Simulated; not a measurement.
# Scatterers in a linear Rh chain, part 3 of 7

Which defect blocks the current most, and in which spin?

DFT PBE, plane waves, PAW; relaxation of a chain's period (the session's first sound run).

So far, absolute moment (μB): step 2 (the relaxed wire) 0.362; step 3 (channels of the lead, other starting moments, k-mesh 1×1×36) 0.197.

### 4. Relaxing the junction, 14 atoms, defect SS set into the chain

This step: DFT PBE, plane waves, PAW; relaxation of a junction in a chain, ends held.

System of this step: linear Rh chain, SS set into the chain. The cell holds 14 atoms: 12 Rh and 2 S. Cell: a = 7.500 Å, b = 7.500 Å, c = 30.981 Å, α = 90.0°, β = 90.0°, γ = 90.0°. Regions: held atoms, 7 atoms (7 Rh); free atoms, 7 atoms (5 Rh and 2 S). Vacuum lies along a and b. The structure's axis is c.

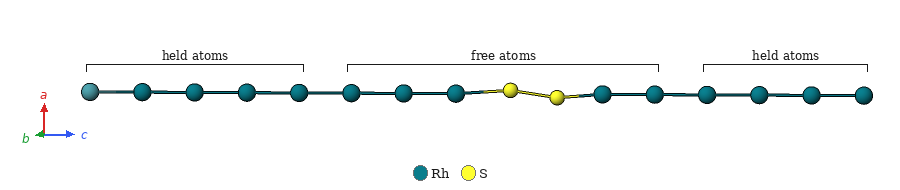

The cell of this step (rhodium blue, sulfur yellow). Some periodic images of atoms are drawn too.

7 atoms at the defect are free to relax, while 7 stay where the perfect chain has them, so that the ends still repeat as a lead.

The input, input.yaml:

```yaml
crystal:
  lattice:
    - [7.5, 0.0, 0.0]
    - [0.0, 7.5, 0.0]
    - [0.0, 0.0, 30.9812921833]
  atoms:
    - { symbol: Rh, position: [0.5, 0.5, 0.0], spin: 0.36 }
    - { symbol: Rh, position: [0.5, 0.5, 0.072434821], spin: 0.36 }
    - { symbol: Rh, position: [0.5, 0.5, 0.144869642], spin: 0.36 }
    - { symbol: Rh, position: [0.5, 0.5, 0.217304463], spin: 0.36 }
    - { symbol: Rh, position: [0.5, 0.5, 0.289739283], spin: 0.36 }
    - { symbol: Rh, position: [0.5, 0.5, 0.362174104], spin: 0.36 }
    - { symbol: Rh, position: [0.5, 0.5, 0.434608925], spin: 0.36 }
    - { symbol: Rh, position: [0.5, 0.5, 0.637825896], spin: 0.36 }
    - { symbol: Rh, position: [0.5, 0.5, 0.710260717], spin: 0.36 }
    - { symbol: Rh, position: [0.5, 0.5, 0.782695537], spin: 0.36 }
    - { symbol: Rh, position: [0.5, 0.5, 0.855130358], spin: 0.36 }
    - { symbol: Rh, position: [0.5, 0.5, 0.927565179], spin: 0.36 }
    - { symbol: S, position: [0.52, 0.5, 0.51034818] }
    - { symbol: S, position: [0.48, 0.5, 0.574903267] }
magnetization:
  spin_polarized: true
kpoints:
  mp_grid: { grid: [1, 1, 2] }
scf:
  occupations: { method: fermi_dirac, width: 0.05 }
hamiltonian:
  xc: pbe
relax:
  constraints: [{ sites: [0, 1, 2, 3, 9, 10, 11] }]
  f_tol: 0.03
  max_steps: 40
```

Command:

```bash
> dft run input.yaml --threads 4 --pin off --max-ram 8192MiB --backend cpu --events-out ev --progress --plain --runs-dir out
```

Numbers of over 12 decimals in the logs are rounded to 6 here.

The log of the run:

```text
[...]
Crystal: 14 atoms, lattice volume = 1742.698 Å³
Basis set: ecut = 420 eV, 34111 PW (Γ), exchange–correlation on 108×108×432 points (8 copies of the dense FFT grid, shifted against one another)
Bands: 133, of which v1, the nominal top of the filled ones, is band 108 counted from 1 (107 counted from 0)
Symmetry: 2 space group operations
[...]
k-points: 2
[...]
Starting moments: Σ|m| = 4.32 μB on 12 of 14 sites
[...]
SCF iter   1: F=—  HF=-78599.815561 eV  |F-HF|=—  |Δ(HF+E_count)|=         —  Δρ=1.87e-2 (↑1.87e-2 ↓1.24e-2)  dr2=6.85e0  dr2_m=3.40e-1  M=4.628 μB ∫|m|=4.715 μB  β_m=0.30  ethr=3.10e-3  ⟨swp⟩=6.0  Hψ=1977  notcnv=0  defer=2
[...]
SCF iter  13: F=-78599.960197 eV  HF=-78599.960198 eV  |F-HF|=1.11e-6  |Δ(HF+E_count)|=   5.18e-7  Δρ=3.32e-6 (↑1.70e-6 ↓3.32e-6)  dr2=1.20e-6  dr2_m=4.78e-8  M=2.482 μB ∫|m|=2.628 μB  ethr=8.20e-10  ⟨swp⟩=3.0  Hψ=1176  notcnv=0
SCF 1 converged in 13 iterations: F = -78599.960197 eV  dr2 = 1.20e-6
[...]
relax step   1: F+E_penalty+E_count = -78599.96019735 eV  Δ(F+E_penalty+E_count) = +0.000e0 eV  max|allowed force component| = 3.560e0 eV/Å  Δτ_max = 0.0000 Å  (13 SCF iters, dr2 threshold 2.25e-5 eV, accepted)
[...]
Starting moments: Σ|m| = 4.32 μB on 12 of 14 sites; this step starts from the density that it was given
[...]
SCF iter   8: F=-78600.331657 eV  HF=-78600.331665 eV  |F-HF|=7.64e-6  |Δ(HF+E_count)|=   1.12e-7  Δρ=1.03e-5 (↑6.62e-6 ↓1.03e-5)  dr2=8.71e-6  dr2_m=3.85e-7  M=2.330 μB ∫|m|=2.476 μB  ethr=1.29e-8  ⟨swp⟩=1.5  Hψ=1405  notcnv=0
SCF 2 converged in 8 iterations: F = -78600.331657 eV  dr2 = 8.71e-6
relax step   2: F+E_penalty+E_count = -78600.33165723 eV  Δ(F+E_penalty+E_count) = -3.715e-1 eV  max|allowed force component| = 1.037e0 eV/Å  Δτ_max = 0.1751 Å  (8 SCF iters, dr2 threshold 1.00e-4 eV, accepted)
SCF iter   1: F=—  HF=-78600.572376 eV  |F-HF|=—  |Δ(HF+E_count)|=         —  Δρ=5.71e-3 (↑5.71e-3 ↓4.89e-3)  dr2=4.81e-1  dr2_m=2.03e-2  M=2.167 μB ∫|m|=2.318 μB  β_m=0.30  ethr=1.48e-3  ⟨swp⟩=4.0  Hψ=1288  notcnv=0  defer=18
[...]
SCF iter   9: F=-78600.443480 eV  HF=-78600.443495 eV  |F-HF|=1.51e-5  |Δ(HF+E_count)|=   2.94e-7  Δρ=7.87e-6 (↑3.60e-6 ↓7.87e-6)  dr2=1.56e-5  dr2_m=2.15e-7  M=2.187 μB ∫|m|=2.340 μB  ethr=7.97e-9  ⟨swp⟩=2.0  Hψ=1454  notcnv=0
SCF 3 converged in 9 iterations: F = -78600.443480 eV  dr2 = 1.56e-5
relax step   3: F+E_penalty+E_count = -78600.44347979 eV  Δ(F+E_penalty+E_count) = -1.118e-1 eV  max|allowed force component| = 6.937e-1 eV/Å  Δτ_max = 0.2000 Å  (9 SCF iters, dr2 threshold 6.72e-5 eV, accepted)
[... from here on, the SCF cycles and remarks between the steps are left out ...]
relax step   4: F+E_penalty+E_count = -78600.53071514 eV  Δ(F+E_penalty+E_count) = -8.724e-2 eV  max|allowed force component| = 6.792e-1 eV/Å  Δτ_max = 0.1974 Å  (10 SCF iters, dr2 threshold 4.08e-5 eV, accepted)
relax step   5: F+E_penalty+E_count = -78600.63467891 eV  Δ(F+E_penalty+E_count) = -1.040e-1 eV  max|allowed force component| = 2.647e-1 eV/Å  Δτ_max = 0.1949 Å  (15 SCF iters, dr2 threshold 1.00e-4 eV, accepted)
relax step   6: F+E_penalty+E_count = -78600.68368092 eV  Δ(F+E_penalty+E_count) = -4.900e-2 eV  max|allowed force component| = 4.110e-1 eV/Å  Δτ_max = 0.1949 Å  (14 SCF iters, dr2 threshold 1.06e-5 eV, accepted)
relax step   7: F+E_penalty+E_count = -78600.70832993 eV  Δ(F+E_penalty+E_count) = -2.465e-2 eV  max|allowed force component| = 3.332e-1 eV/Å  Δτ_max = 0.0772 Å  (11 SCF iters, dr2 threshold 2.57e-5 eV, accepted)
relax step   8: F+E_penalty+E_count = -78600.71087083 eV  Δ(F+E_penalty+E_count) = -2.541e-3 eV  max|allowed force component| = 1.750e-1 eV/Å  Δτ_max = 0.1218 Å  (11 SCF iters, dr2 threshold 7.30e-5 eV, accepted)
relax step   9: F+E_penalty+E_count = -78600.68981326 eV  Δ(F+E_penalty+E_count) = +2.106e-2 eV  max|allowed force component| = 1.980e-1 eV/Å  Δτ_max = 0.2000 Å  (14 SCF iters, dr2 threshold 8.44e-6 eV, rejected (line search))
relax step  10: F+E_penalty+E_count = -78600.71838531 eV  Δ(F+E_penalty+E_count) = -7.514e-3 eV  max|allowed force component| = 3.883e-2 eV/Å  Δτ_max = 0.0627 Å  (17 SCF iters, accepted)
SCF iter   1: F=—  HF=-78600.723082 eV  |F-HF|=—  |Δ(HF+E_count)|=         —  Δρ=8.49e-4 (↑8.49e-4 ↓7.97e-4)  dr2=1.04e-2  dr2_m=4.33e-4  M=2.044 μB ∫|m|=2.205 μB  β_m=0.65  ethr=5.40e-5  ⟨swp⟩=3.2  Hψ=1031  notcnv=0  defer=18
[...]
SCF iter  14: F=-78600.719455 eV  HF=-78600.719455 eV  |F-HF|=1.63e-8  |Δ(HF+E_count)|=   2.18e-9  Δρ=3.78e-7 (↑1.86e-7 ↓3.78e-7)  dr2=1.74e-8  dr2_m=5.72e-10  M=2.061 μB ∫|m|=2.224 μB  ethr=1.57e-11  ⟨swp⟩=2.0  Hψ=1302  notcnv=0
SCF 11 converged in 14 iterations: F = -78600.719455 eV  dr2 = 1.74e-8
relax step  11: F+E_penalty+E_count = -78600.71945490 eV  Δ(F+E_penalty+E_count) = -1.070e-3 eV  max|allowed force component| = 2.831e-2 eV/Å  Δτ_max = 0.0329 Å  (14 SCF iters, accepted)
SCF converged after 14 iterations
Magnetization: 2.0608 μB (109.0304 up, 106.9696 down)
Absolute magnetization: 2.1959 μB (∫|ρ↑−ρ↓|, with the PAW one-centre terms)
[...]
Per-site moments (μB) at R_I (Å): [(0.206916, 0.925701), (0.146658, 0.925701), (0.102677, 0.925701), (0.117302, 0.925701), (0.085775, 0.947959), (0.091766, 0.947959), (0.029023, 0.908788), (0.134986, 0.893472), (0.190143, 0.948018), (0.080990, 0.925701), (0.106251, 0.925701), (0.204198, 0.925701), (-0.010347, 0.859786), (0.00144388, 0.859786)]
Free energy (F): -78600.719455 eV
[...]
Internal energy: -78600.443049 eV  (E = F + TS)
E sigma→0 (E₀):  -78600.581252 eV
Entropy (-TS):   -0.276406 eV (-19.743 meV/atom)
Fermi energy:    -2.431166 eV
[...]
--- Forces (eV/Å), atoms counted from 1 ---
  atom   1  Rh     0.08830059     0.00000000    -0.04165742
  atom   2  Rh    -0.14668870     0.00000000     0.28850332
  atom   3  Rh     0.31611039     0.00000000     0.07430160
  atom   4  Rh    -0.25301349     0.00000000     0.77206561
  atom   5  Rh     0.01483138     0.00000000     0.01856912
  atom   6  Rh    -0.00464359     0.00000000     0.00632217
  atom   7  Rh     0.00643675     0.00000000    -0.02831348
  atom   8  Rh    -0.01436060     0.00000000    -0.00735379
  atom   9  Rh     0.01319229     0.00000000     0.00004719
  atom  10  Rh     0.10304195     0.00000000    -0.65847900
  atom  11  Rh    -0.08360273     0.00000000    -0.50630884
  atom  12  Rh    -0.04334596     0.00000000     0.06796509
  atom  13  S     -0.00401625     0.00000000    -0.01075985
  atom  14  S      0.00774973     0.00000000     0.02511627
  max |Σ_I F_I| component: 1.80e-5 eV/Å
--- Relaxed structure (11 steps of the walk, 10 accepted, 0 SCFs on fresh bases) ---
  F+E_penalty+E_count = -78600.71945490 eV   max|allowed force component| = 2.831e-2 eV/Å
  atoms:
    - { symbol: Rh, position: [0.5, 0.5, 0.0] }
    - { symbol: Rh, position: [0.5, 0.5, 0.072435] }
    - { symbol: Rh, position: [0.5, 0.5, 0.144870] }
    - { symbol: Rh, position: [0.5, 0.5, 0.217304] }
    - { symbol: Rh, position: [0.580466, 0.5, 0.290463] }
    - { symbol: Rh, position: [0.503109, 0.5, 0.362237] }
    - { symbol: Rh, position: [0.539970, 0.5, 0.436474] }
    - { symbol: Rh, position: [0.546632, 0.5, 0.637944] }
    - { symbol: Rh, position: [0.438838, 0.5, 0.710007] }
    - { symbol: Rh, position: [0.5, 0.5, 0.782696] }
    - { symbol: Rh, position: [0.5, 0.5, 0.855130] }
    - { symbol: Rh, position: [0.5, 0.5, 0.927565] }
    - { symbol: S, position: [0.540573, 0.5, 0.507585] }
    - { symbol: S, position: [0.455317, 0.5, 0.571618] }
```

The job ended after 4.4 min (4 threads of Intel Xeon Platinum 8259CL at 2.50GHz (Skylake/Cascade Lake), shared host; peak memory 3.7 GiB; 17 min of CPU time).

Step by step:

```csv
step,energy less that of the first step (eV),largest force component (eV/Å)
1,0.0000,3.5595
2,-0.3715,1.0367
3,-0.4833,0.6937
4,-0.5705,0.6792
5,-0.6745,0.2647
6,-0.7235,0.4110
7,-0.7481,0.3332
8,-0.7507,0.1750
9,-0.7296,0.1980
10,-0.7582,0.0388
11,-0.7593,0.0283
```

Relaxation step 9 was tried and not accepted.

Forces are held to the 2 operations that the run works with; a distortion that breaks them can't arise in this run.

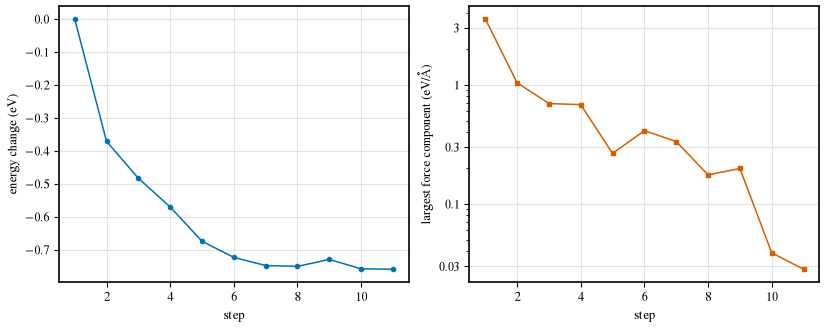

Energy and largest force along the relaxation.

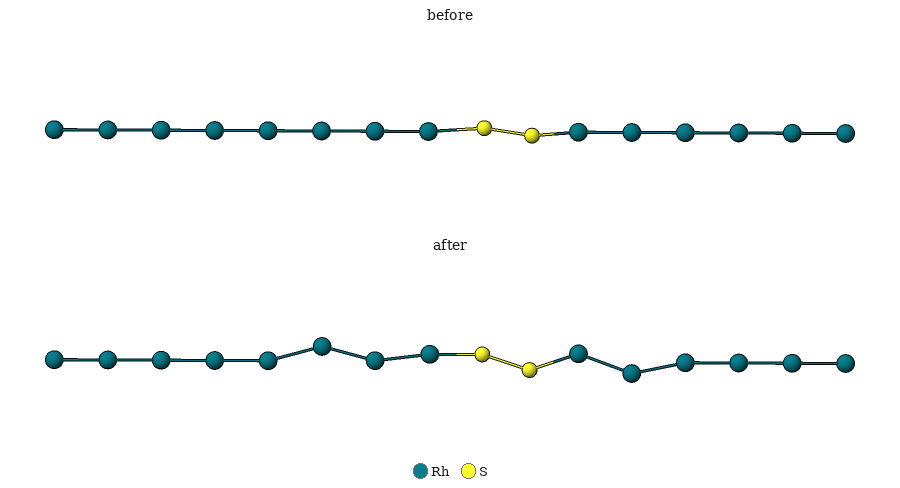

The structure before and after the relaxation, drawn at the same scale.

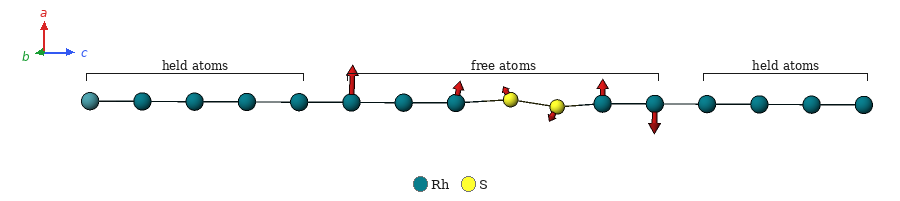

Displacements in the relaxation, exaggerated; the longest in the cell stands for 0.60 Å. Some periodic images of atoms are drawn too.

The atoms that moved most (Å):

```csv
atom,dx,dy,dz,length
Rh5,0.603,0.000,0.022,0.604
Rh9,-0.459,0.000,-0.008,0.459
Rh8,0.350,0.000,0.004,0.350
Rh7,0.300,0.000,0.058,0.305
S14,-0.185,0.000,-0.102,0.211
S13,0.154,0.000,-0.086,0.176
Rh6,0.023,0.000,0.002,0.023
```

Final coordinates:

```cif
data_structure
_symmetry_space_group_name_H-M 'P 1'
_symmetry_Int_Tables_number 1
_cell_length_a 7.5000
_cell_length_b 7.5000
_cell_length_c 30.9813
_cell_angle_alpha 90.000
_cell_angle_beta 90.000
_cell_angle_gamma 90.000
_cell_volume 1742.70
loop_
_atom_site_label
_atom_site_type_symbol
_atom_site_fract_x
_atom_site_fract_y
_atom_site_fract_z
_atom_site_occupancy
Rh1 Rh 0.50000 0.50000 0.00000 1
Rh2 Rh 0.50000 0.50000 0.07243 1
Rh3 Rh 0.50000 0.50000 0.14487 1
Rh4 Rh 0.50000 0.50000 0.21730 1
Rh5 Rh 0.58047 0.50000 0.29046 1
Rh6 Rh 0.50311 0.50000 0.36224 1
Rh7 Rh 0.53997 0.50000 0.43647 1
Rh8 Rh 0.54663 0.50000 0.63794 1
Rh9 Rh 0.43884 0.50000 0.71001 1
Rh10 Rh 0.50000 0.50000 0.78270 1
Rh11 Rh 0.50000 0.50000 0.85513 1
Rh12 Rh 0.50000 0.50000 0.92757 1
S13 S 0.54057 0.50000 0.50758 1
S14 S 0.45532 0.50000 0.57162 1
```

Numbers from this step:

```yaml
energy_at_zero_smearing: -78600.5813 eV
total_moment: 2.061 μB
absolute_moment: 2.196 μB
```

Site moment by atom:

```csv
atom,site moment (μB)
Rh1,0.207
Rh2,0.147
Rh3,0.103
Rh4,0.117
Rh5,0.086
Rh6,0.092
Rh7,0.029
Rh8,0.135
Rh9,0.190
Rh10,0.081
Rh11,0.106
Rh12,0.204
S13,-0.010
S14,0.001
```

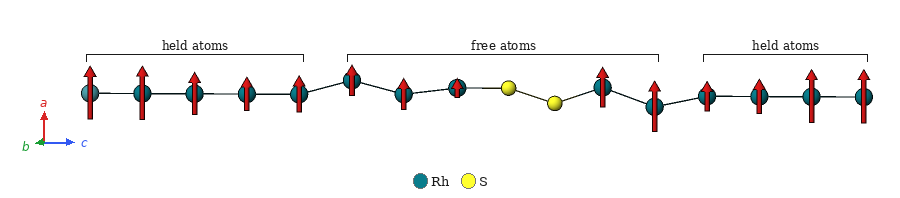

Site moment as arrows, the longest 0.207 μB. Up and down stand for the sign. Arrows give size and sign along the axis of quantisation, drawn up and down the page. Each arrow also spans its atom, so small moments look longer than they are. Some periodic images of atoms are drawn too.

The largest force component on a free atom ends at 0.028 eV/Å, under the limit of 0.03. The first S ends nearest to S at 2.08 Å and Rh at 2.20 Å. 2 atoms of the wire itself, hydrogen apart, moved by over 0.45 Å, up to 0.60 Å.

(Part 3 of 7 ends here.)

[Logs are printed without paths, hosts, clocks, repeated set-up lines and the standing remarks that a program may print on its own settings, such as how far it seeks lower states.]

[Hosts, paths, dates, database ids (printed as entryN), source tags and the programs' standing remarks are cut or masked in the printed files.]
